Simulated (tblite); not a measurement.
## Geometry relaxation, with input and output: C7H14OS2

C7H14OS2, computed with GFN2-xTB geometry optimisation, gas phase (tblite 0.8.0).

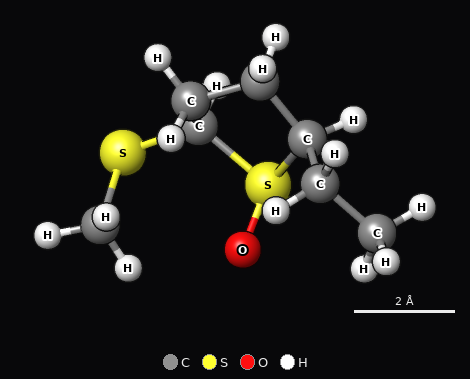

The input geometry (ball-and-stick view, seen at a tilt). Bond lengths as drawn: C–C 1.52 to 1.55 Å, C–H 1.08 to 1.11 Å, C–S 1.81 to 1.86 Å and O–S 1.51 Å.

## Input
```
{"job": {"xc": "GFN2-xTB", "basis": "xTB", "kind": "relax"}, "charge": 0, "multiplicity": 1}
C      2.521100     0.221300     1.890400
C      1.884800     0.545800     0.527000
C      1.194000    -0.666000    -0.097400
C      0.812600    -0.397000    -1.576500
C     -0.650500     0.011900    -1.611800
C     -1.362200    -1.019600    -0.758100
S     -3.154500    -0.802800    -0.613200
C     -3.276700     0.753000     0.315800
S     -0.377600    -1.122300     0.794500
O     -0.753500     0.042700     1.674000
H      3.221500    -0.605200     1.807700
H      3.051000     1.094800     2.268700
H      1.754000    -0.042900     2.646800
H      1.209800     1.391200     0.635100
H      2.696800     0.879800    -0.123500
H      1.835700    -1.539600    -0.035400
H      0.942300    -1.330300    -2.135900
H      1.458400     0.337100    -2.040400
H     -0.753200     1.034600    -1.221800
H     -1.012600     0.006800    -2.644400
H     -1.233200    -1.997800    -1.216200
H     -3.136500     0.579600     1.381000
H     -2.580200     1.512200    -0.041300
H     -4.303100     1.132400     0.182300
```

The first line tells a small driver script what to run in tblite; the rest is the geometry in Å.

Hardware: 1 CPU thread, shared host.

Launch command:
```bash
OMP_NUM_THREADS=1 python <driver script> task.json out
```

## The program's output
```
step      E/eV     max force
  0    -889.05500    2.272
  1    -889.15793    0.771
  2    -889.17540    0.250
  3    -889.18676    0.213
  4    -889.19184    0.252
  5    -889.19687    0.180
  6    -889.19958    0.110
  7    -889.20167    0.134
  8    -889.20385    0.143
  9    -889.20684    0.153
 10    -889.21003    0.121
 11    -889.21274    0.107
 12    -889.21479    0.093
 13    -889.21660    0.110
 14    -889.21852    0.113
 15    -889.22043    0.129
 16    -889.22195    0.107
 17    -889.22298    0.071
 18    -889.22371    0.059
 19    -889.22435    0.065
 20    -889.22493    0.071
 21    -889.22543    0.049
 22    -889.22588    0.044
 23    -889.22633    0.042
 24    -889.22682    0.055
 25    -889.22732    0.061
 26    -889.22784    0.062
 27    -889.22841    0.061
 28    -889.22912    0.066
 29    -889.23001    0.080
 30    -889.23099    0.075
 31    -889.23195    0.067
 32    -889.23291    0.074
 33    -889.23397    0.074
 34    -889.23508    0.070
 35    -889.23606    0.069
 36    -889.23688    0.059
 37    -889.23767    0.072
 38    -889.23853    0.079
 39    -889.23942    0.059
 40    -889.24029    0.054
 41    -889.24127    0.066
 42    -889.24256    0.096
 43    -889.24403    0.106
 44    -889.24263    0.275
 45    -889.24670    0.090
 46    -889.24800    0.075
 47    -889.25334    0.172
 48    -889.25564    0.153
 49    -889.25962    0.141
 50    -889.25952    0.190
 51    -889.26198    0.082
 52    -889.26289    0.082
 53    -889.26443    0.103
 54    -889.26536    0.082
 55    -889.26649    0.079
 56    -889.26760    0.067
 57    -889.26877    0.054
 58    -889.26972    0.061
 59    -889.27032    0.107
 60    -889.27147    0.075
 61    -889.27247    0.051
 62    -889.27405    0.052
 63    -889.27496    0.059
 64    -889.27626    0.067
 65    -889.27743    0.062
 66    -889.27859    0.073
 67    -889.27942    0.081
 68    -889.28021    0.089
 69    -889.28121    0.084
 70    -889.28237    0.068
 71    -889.28289    0.053
 72    -889.28342    0.050
 73    -889.28396    0.055
 74    -889.28445    0.047
 75    -889.28489    0.049
 76    -889.28529    0.044
 77    -889.28568    0.043
 78    -889.28607    0.040
 79    -889.28607    0.040
 80    -889.28626    0.029
 81    -889.28650    0.022
 82    -889.28659    0.022
 83    -889.28677    0.023
 84    -889.28686    0.020
 85    -889.28694    0.020
 86    -889.28703    0.021
 87    -889.28717    0.024
 88    -889.28730    0.026
 89    -889.28742    0.023
 90    -889.28753    0.024
 91    -889.28764    0.021
 92    -889.28776    0.024
 93    -889.28789    0.032
 94    -889.28803    0.032
 95    -889.28818    0.028
 96    -889.28834    0.031
 97    -889.28847    0.027
 98    -889.28858    0.025
 99    -889.28867    0.027
100    -889.28877    0.027
101    -889.28887    0.021
102    -889.28896    0.024
103    -889.28903    0.019
104    -889.28911    0.026
105    -889.28919    0.027
106    -889.28928    0.030
107    -889.28937    0.032
108    -889.28945    0.022
109    -889.28952    0.020
110    -889.28957    0.015
111    -889.28961    0.021
112    -889.28965    0.020
113    -889.28969    0.018
114    -889.28973    0.018
115    -889.28976    0.015
116    -889.28979    0.015
117    -889.28982    0.016
118    -889.28987    0.019
119    -889.28992    0.016
120    -889.28997    0.016
121    -889.29002    0.017
122    -889.29006    0.015
123    -889.29010    0.014
124    -889.29014    0.015
125    -889.29017    0.014
126    -889.29021    0.014
127    -889.29024    0.012
128    -889.29026    0.011
129    -889.29029    0.012
130    -889.29032    0.013
131    -889.29035    0.015
132    -889.29040    0.014
133    -889.29045    0.016
134    -889.29050    0.013
135    -889.29055    0.019
136    -889.29060    0.019
137    -889.29065    0.016
138    -889.29070    0.013
139    -889.29074    0.014
140    -889.29078    0.016
141    -889.29083    0.015
142    -889.29087    0.013
143    -889.29090    0.012
144    -889.29093    0.013
145    -889.29096    0.014
146    -889.29100    0.015
147    -889.29104    0.013
148    -889.29107    0.012
149    -889.29109    0.013
150    -889.29111    0.012
151    -889.29114    0.012
152    -889.29116    0.012
153    -889.29119    0.015
154    -889.29122    0.016
155    -889.29124    0.012
156    -889.29126    0.011
157    -889.29128    0.008
158    -889.29129    0.008
159    -889.29130    0.008
160    -889.29131    0.008
161    -889.29132    0.009
162    -889.29134    0.011
163    -889.29137    0.013
164    -889.29140    0.015
165    -889.29142    0.012
166    -889.29144    0.009
167    -889.29146    0.008
168    -889.29147    0.008
169    -889.29148    0.008
170    -889.29149    0.009
171    -889.29150    0.009
172    -889.29152    0.009
173    -889.29153    0.008
174    -889.29154    0.008
175    -889.29155    0.008
176    -889.29156    0.008
177    -889.29157    0.008
178    -889.29158    0.008
179    -889.29159    0.007
180    -889.29159    0.006
181    -889.29160    0.007
182    -889.29161    0.008
183    -889.29161    0.004
184    -889.29162    0.004
```

## Trajectory as extended XYZ (Å, eV, eV/Å), 4 of the 12 frames kept, from step=0 to step=184
```
24
Properties=species:S:1:pos:R:3:forces:R:3 step=0 energy=-889.05500
C     2.5211    0.2213    1.8904   -0.6680   0.0480   0.3380
C     1.8848    0.5458    0.5270    0.4420  -0.3120   0.5720
C     1.1940   -0.6660   -0.0974    0.0360   0.8400  -0.7320
C     0.8126   -0.3970   -1.5765    0.0470  -0.6760   0.4150
C    -0.6505    0.0119   -1.6118    0.1770   0.2900  -0.3000
C    -1.3622   -1.0196   -0.7581   -0.0660   0.4430  -0.5590
S    -3.1545   -0.8028   -0.6132    0.1610   0.2000   0.2070
C    -3.2767    0.7530    0.3158   -0.6150   0.4470   0.2010
S    -0.3776   -1.1223    0.7945   -0.3530   1.2730   1.8490
O    -0.7535    0.0427    1.6740    0.5400  -1.3920  -1.2650
H     3.2215   -0.6052    1.8077    0.0000  -0.0090  -0.0420
H     3.0510    1.0948    2.2687    0.0060  -0.0640  -0.0760
H     1.7540   -0.0429    2.6468    0.3480   0.1070  -0.5680
H     1.2098    1.3912    0.6351   -0.2960  -0.1370   0.0690
H     2.6968    0.8798   -0.1235   -0.0250  -0.1040  -0.1870
H     1.8357   -1.5396   -0.0354    0.0620  -0.1040   0.1510
H     0.9423   -1.3303   -2.1359   -0.0900   0.0450  -0.0370
H     1.4584    0.3371   -2.0404    0.1060   0.2630   0.0520
H    -0.7532    1.0346   -1.2218   -0.1090  -0.3180   0.0730
H    -1.0126    0.0068   -2.6444   -0.1370   0.0070   0.1120
H    -1.2332   -1.9978   -1.2162   -0.0900  -0.1850   0.0170
H    -3.1365    0.5796    1.3810    0.2100  -0.1060  -0.1350
H    -2.5802    1.5122   -0.0413   -0.0620  -0.3050  -0.0250
H    -4.3031    1.1324    0.1823    0.3750  -0.2520  -0.1290
24
Properties=species:S:1:pos:R:3:forces:R:3 step=66 energy=-889.27859
C     2.5751    0.0445    1.9209   -0.0110   0.0130   0.0120
C     2.0216    0.4830    0.5706   -0.0340   0.0090  -0.0050
C     1.2210   -0.6143   -0.1074   -0.0100   0.0040  -0.0400
C     0.7985   -0.2962   -1.5482    0.0020  -0.0050  -0.0280
C    -0.6944    0.0267   -1.5685    0.0220   0.0200   0.0080
C    -1.3230   -1.0095   -0.6696    0.0250  -0.0140   0.0080
S    -3.1104   -0.9407   -0.4222   -0.0250  -0.0190  -0.0010
C    -3.3948    0.7618    0.1508   -0.0060  -0.0080  -0.0020
S    -0.3362   -0.8670    0.9071    0.0030  -0.0030   0.0310
O    -0.6646    0.4452    1.4723    0.0090   0.0060   0.0100
H     3.3286   -0.7343    1.8180   -0.0280  -0.0020  -0.0670
H     3.0239    0.8948    2.4267    0.0600   0.0030   0.0110
H     1.7723   -0.3322    2.5506   -0.0340  -0.0040  -0.0090
H     1.3484    1.3284    0.7297    0.0050   0.0490   0.0040
H     2.8343    0.8114   -0.0829    0.0000  -0.0280   0.0260
H     1.7497   -1.5675   -0.0510   -0.0150   0.0100   0.0130
H     0.9797   -1.1637   -2.1865    0.0140  -0.0120  -0.0050
H     1.3784    0.5374   -1.9473   -0.0080   0.0080   0.0310
H    -0.8758    1.0173   -1.1476    0.0230   0.0280   0.0180
H    -1.1051   -0.0045   -2.5794    0.0100  -0.0060   0.0200
H    -1.1314   -2.0215   -1.0264   -0.0330  -0.0330  -0.0080
H    -2.6675    1.0069    0.9171   -0.0030  -0.0060  -0.0220
H    -3.3433    1.4503   -0.6884    0.0160  -0.0180  -0.0010
H    -4.3965    0.7638    0.5693    0.0170   0.0080  -0.0030
24
Properties=species:S:1:pos:R:3:forces:R:3 step=117 energy=-889.28982
C     2.5856    0.0212    1.9152    0.0010   0.0000   0.0010
C     2.0368    0.4954    0.5762    0.0000  -0.0010  -0.0060
C     1.2142   -0.5853   -0.1018    0.0000  -0.0060  -0.0020
C     0.7833   -0.2556   -1.5365   -0.0020   0.0000   0.0000
C    -0.7166    0.0281   -1.5418   -0.0020   0.0010  -0.0010
C    -1.3156   -1.0250   -0.6409    0.0020   0.0000   0.0070
S    -3.1022   -0.9904   -0.3790   -0.0090   0.0120  -0.0050
C    -3.3992    0.7370    0.1046   -0.0040  -0.0090  -0.0040
S    -0.3265   -0.8431    0.9310    0.0060  -0.0010   0.0120
O    -0.6697    0.4733    1.4774   -0.0040   0.0030  -0.0040
H     3.2126   -0.8591    1.7869    0.0040  -0.0060  -0.0030
H     3.1810    0.8032    2.3790    0.0020   0.0080   0.0030
H     1.7666   -0.2292    2.5856   -0.0040  -0.0030   0.0030
H     1.3923    1.3623    0.7417    0.0030   0.0030  -0.0020
H     2.8581    0.7977   -0.0782    0.0100  -0.0040   0.0000
H     1.7344   -1.5434   -0.0560    0.0060  -0.0040   0.0010
H     0.9915   -1.1045   -2.1916    0.0030   0.0040   0.0000
H     1.3368    0.6050   -1.9142   -0.0030   0.0000   0.0010
H    -0.9103    1.0129   -1.1116   -0.0010   0.0020  -0.0020
H    -1.1362   -0.0078   -2.5481   -0.0030   0.0080  -0.0030
H    -1.1082   -2.0349   -0.9962    0.0040  -0.0010   0.0060
H    -2.6768    1.0233    0.8612   -0.0070  -0.0060  -0.0100
H    -3.3407    1.3779   -0.7708   -0.0030  -0.0030   0.0060
H    -4.4030    0.7607    0.5154    0.0010   0.0030   0.0010
24
Properties=species:S:1:pos:R:3:forces:R:3 step=184 energy=-889.29162
C     2.6023   -0.0135    1.9211    0.0000   0.0000   0.0010
C     2.0911    0.4735    0.5716   -0.0010  -0.0010  -0.0010
C     1.2088   -0.5653   -0.0968    0.0000  -0.0010  -0.0010
C     0.7773   -0.2130   -1.5273    0.0010   0.0010   0.0010
C    -0.7304    0.0334   -1.5404    0.0010   0.0000   0.0000
C    -1.3075   -1.0120   -0.6163    0.0000   0.0000   0.0000
S    -3.0969   -1.0230   -0.3732   -0.0020  -0.0010   0.0020
C    -3.4440    0.7002    0.0884   -0.0010   0.0010   0.0000
S    -0.3285   -0.7527    0.9509   -0.0010  -0.0010  -0.0020
O    -0.6635    0.5948    1.4214    0.0010  -0.0020  -0.0010
H     3.1806   -0.9289    1.8089    0.0010   0.0000  -0.0020
H     3.2362    0.7406    2.3805    0.0010   0.0010   0.0000
H     1.7654   -0.2103    2.5877   -0.0020   0.0000   0.0010
H     1.4991    1.3802    0.7190    0.0000  -0.0010  -0.0010
H     2.9340    0.7148   -0.0812    0.0000   0.0010   0.0000
H     1.6825   -1.5478   -0.0568    0.0000   0.0010  -0.0010
H     1.0154   -1.0394   -2.2004    0.0020   0.0030   0.0000
H     1.3091    0.6718   -1.8793    0.0020  -0.0010   0.0020
H    -0.9487    1.0220   -1.1305   -0.0010  -0.0010   0.0000
H    -1.1474   -0.0314   -2.5464    0.0000  -0.0010   0.0020
H    -1.0670   -2.0253   -0.9394    0.0000  -0.0010   0.0010
H    -2.7211    1.0206    0.8303    0.0000   0.0030  -0.0010
H    -3.4159    1.3295   -0.7967    0.0000   0.0020   0.0000
H    -4.4426    0.7008    0.5123   -0.0010  -0.0010   0.0000
```

## Results in brief

```csv
quantity,value
outcome,converged
total energy,−889.2916 eV
wall time,1.9 s
peak memory,0.22 GiB
```

Hardware: one thread of Arm Neoverse V1. The machine was shared with other jobs.
